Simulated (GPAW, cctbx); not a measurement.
# YPd3: deformation density and structure factors from DFT

Aim: compute the bonding part of the density of YPd3, find which reflections carry it, and see how it biases an ordinary refinement.

The structure was built from the Cu3Au structure type, with a starting volume within about 10 % of a database entry's, and then relaxed; it need not be the stable form. All numbers below are calculated.

**1. Find the equilibrium geometry**

The density hangs on the geometry, so cell and atoms are relaxed first, with the symmetry held. The cutoff is set higher than for the density because stress converges slowly with plane waves.

Settings: GPAW 26.7.0, PBE, 570 eV, 5×5×5 k-points, Fermi–Dirac width 0.1 eV, BFGS to 0.03 eV/Å.

```text
cell
1.0
     4.106438683    0.000000000    0.000000000
     0.000000000    4.106438683    0.000000000
     0.000000000    0.000000000    4.106438683
Y Pd
1 3
Direct
0.000000000 0.000000000 0.000000000
0.000000000 0.500000000 0.500000000
0.500000000 0.000000000 0.500000000
0.500000000 0.500000000 0.000000000
```

```console
$ OMP_NUM_THREADS=1 mpirun -n 4 gpaw python run.py > gpaw.log
```

```text
BFGS:    0      -19.829753        0.192928
BFGS:    1      -19.831260        0.163986
BFGS:    2      -19.835417        0.001019
cell  4.1253 4.1253 4.1253  90.00 90.00 90.00
volume 70.207 A^3, largest force 0.000 eV/A, largest stress 0.01 GPa
```

After 2 steps the volume has changed by +1.4 % and the energy by -0.006 eV; the largest stress left is 0.01 GPa. It took 35 s on 4 cores of Arm Neoverse N1 (shared host), peak memory 0.72 GiB.

Relaxed structure: Pm-3m (no. 221), a = 4.1253 Å, b = 4.1253 Å, c = 4.1253 Å, α = 90.00°, β = 90.00°, γ = 90.00°.

```csv
atom,mult.,x,y,z
Pd1,3,0,1/2,1/2
Y1,1,0,0,0
```

**2. Density and charge transfer**

X-rays see the whole electron density, so the PAW density is rebuilt with its core regions. Subtracting spherical free atoms from the same code cancels the cores and leaves the deformation density Δρ, the part due to bonding.

Settings: PBE, 450 eV, 6×6×6 k-points, Fermi–Dirac width 0.1 eV; primitive cell of 4 atoms.

```console
$ OMP_NUM_THREADS=1 mpirun -n 4 gpaw python run.py > gpaw.log
```

```text
|iter:   1|       0s |  -26.990570 | +0.35 |       |
|iter:   2|       1s |  -23.628788 | -1.27 | -0.80 |
|iter:   3|       2s |  -19.835600 | -0.65 | -0.93 |
...
|iter:  10|      10s |  -19.715825c| -6.68 | -4.54c|
|iter:  11|      11s |  -19.715822c| -7.32 | -5.15c|
|iter:  12|      12s |  -19.715821c| -7.60c| -5.49c|
```

```text
grid (42, 42, 42)  electrons 177.000  moved by bonding 1.341 e
deformation density beyond 0.5 A of the nuclei: max 0.048, min -0.235 e/A^3
atom        x       y       z   Voronoi charge  moment
Pd1    0.0000  0.5000  0.5000      0.032       0.00
Pd2    0.5000  0.0000  0.5000      0.032       0.00
Pd3    0.5000  0.5000  0.0000      0.032       0.00
Y 4    0.0000  0.0000  0.0000     -0.095       0.00
mean inner potential of superposed free atoms 24.522 V
total magnetic moment 0.000 muB
```

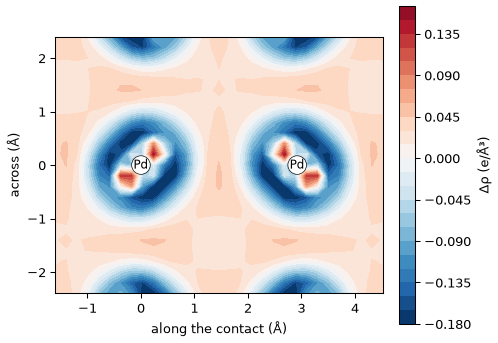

Deformation density in a plane through the shortest contact of the Pd atom at the origin; red gains electrons, blue loses them.

Y gains most (-0.10 e) and Pd loses most (+0.03 e), which isn't the order of electronegativity: valence and coordination count too, and Voronoi cells cut space at the midplane whatever the atoms' sizes. Along the shortest contact from the Pd atom at the map's origin, Pd–Pd at 2.92 Å, Δρ is +0.05 e/Å³ at the midpoint: little piles up between the atoms, as is usual in a metallic crystal, which this run finds. At the midpoints of other shortest contacts it is +0.03 (Pd–Y, 2.92 Å) e/Å³. Point values carry grid noise of about 0.01 e/Å³. The run needed 12 iterations, 22 s.

**3. From the density to structure factors**

The Fourier components of Δρ, added to those of the free atoms, give the static X-ray structure factors; the Mott–Bethe relation turns them into the Fourier components V of the potential that fast electrons feel.

```text
static structure factors of the conventional cell: F in electrons, V (Mott-Bethe) in volts
   h  k  l      d  |F| table  |F| free   |F| DFT   change   |V| free  |V| DFT  change %
   0  1  0  4.1253     7.773     7.614     7.387   -0.227     0.682    0.431    -36.9
   0  1  1  2.9170     7.136     7.050     6.858   -0.192     0.028    0.079    186.8
   1  1  1  2.3817   140.193   140.028   139.195   -0.833    13.693   14.001      2.3
   0  2  0  2.0627   132.970   132.879   132.185   -0.694    12.255   12.448      1.6
   0  2  1  1.8449     5.449     5.440     5.310   -0.131     0.347    0.376      8.4
   1  2  1  1.6841     5.087     5.074     4.905   -0.169     0.357    0.388      8.8
   0  2  2  1.4585   113.184   113.266   113.274    0.008     8.852    8.851     -0.0
   1  2  2  1.3751     4.283     4.279     4.279   -0.001     0.336    0.336      0.0
   0  3  0  1.3751     4.283     4.279     4.237   -0.042     0.336    0.341      1.5
   0  3  1  1.3045     4.076     4.084     4.133    0.049     0.324    0.319     -1.7
   1  3  1  1.2438   103.661   103.823   103.964    0.142     7.391    7.377     -0.2
   2  2  2  1.1909   101.096   101.275   101.447    0.173     7.011    6.995     -0.2
   0  3  2  1.1442     3.588     3.636     3.724    0.088     0.288    0.280     -2.6
   1  3  2  1.1025     3.464     3.523     3.607    0.083     0.276    0.269     -2.4
```

The largest X-ray change is -0.83 e on 111, 0.6 % of |F|. For electrons V goes as (Z − F)/g², so a change of F counts against Z − F, which is small at low angle and wherever the atoms' terms cancel: |V| of 010 moves by -36.9 % (0.68 to 0.43 V) against -3.0 % in |F|. The tabulated Hartree–Fock atoms differ from the free DFT atoms by up to 0.18 e, so the choice of reference atom matters too.

**4. The functional ladder**

The same geometry is run with other functionals, to see whether the bonding signal is larger than the spread between approximations. Free atoms are LDA for LDA and PBE otherwise. Any other changed setting is in the row's label.

```csv
run,ΔF 111 (e),ΔF 020 (e),ΔF 010 (e),q(Y) (e),moved (e),time
PBE,-0.833,-0.694,-0.227,-0.095,1.341,22 s
LDA,-0.839,-0.711,-0.218,-0.085,1.331,25 s
revPBE,-0.816,-0.675,-0.223,-0.091,1.327,25 s
```

At the base's settings ΔF(111) spans -0.839 to -0.816 e, a spread of 3 % of the PBE value; over the three listed reflections the spread is at most 5 %, so sign and size hold across the functionals. Times are from shared hosts.

**5. What a spherical-atom refinement makes of it**

Routine crystallography fits spherical atoms. To see the bias, intensities are simulated from tabulated atoms plus the DFT change ΔF, so that bonding alone can misfit (4624 reflections of the full sphere, merged to the counts below, to 0.4 Å, 1 % proportional noise plus counting noise, assumed isotropic U as listed, Δρ smeared by the mean U) and refined with cctbx over different ranges.

```csv
range,data,R1,GooF,U Pd1 (true 0.0045),U Y1 (true 0.0048),largest shift (Å),"Δρ max, min (e/Å³)"
all data,154,0.0038,1.15,0.0045,0.0048,0.0000,"0.19, -0.38"
"low resolution, d > 0.84",24,0.0037,1.64,0.0041,0.0044,0.0000,"0.16, -0.14"
"high order, d < 0.75",121,0.0030,0.92,0.0045,0.0048,0.0000,"0.21, -0.24"
"occupancies free, d > 0.7",38,0.0040,1.37,0.0043,0.0047,0.0000,"0.12, -0.19"
```

With all data GooF is 1.15, diluted by the many high-angle data; the misfit shows at low resolution; the top residual peak, near noise level, lies 1.20 Å from Pd and 2.23 Å from Pd. U of Pd1 is off by -9 % at low resolution and by +0 % from high-order data, where mostly the cores scatter (GooF 0.92). Symmetry fixes every coordinate, so the shifts are zero by construction. With Pd1 held at 1 and the scale free, the other occupancies refine to Y1 1.005(0.002), within three s.u. of full.

**6. Answer**

Bonding moves 1.34 e in the primitive cell of YPd3 and changes the structure factors of the conventional cell in the table above by at most 0.83 e (111, 0.6 %), and among reflections above 2 % of the strongest by up to 3.3 % (121). The shortest bond, Pd–Pd, has Δρ = +0.05 e/Å³ at its midpoint, with no localised bond charge. At the base's settings ΔF(111) spans -0.839 to -0.816 e, a spread of 3 % of the PBE value; over the three listed reflections the spread is at most 5 %, so sign and size hold across the functionals. With all data GooF is 1.15, diluted by the many high-angle data. Limits: static density, frozen cores, no spin–orbit coupling.

[Outputs are excerpts: Python notices, other lines and further rows are left out; steps that failed or that the build refused (PBEsol, TPSS) are not shown.]

[Logs are printed without paths, hosts, clocks, repeated set-up lines and the standing remarks that a program may print on its own settings, such as how far it seeks lower states.]
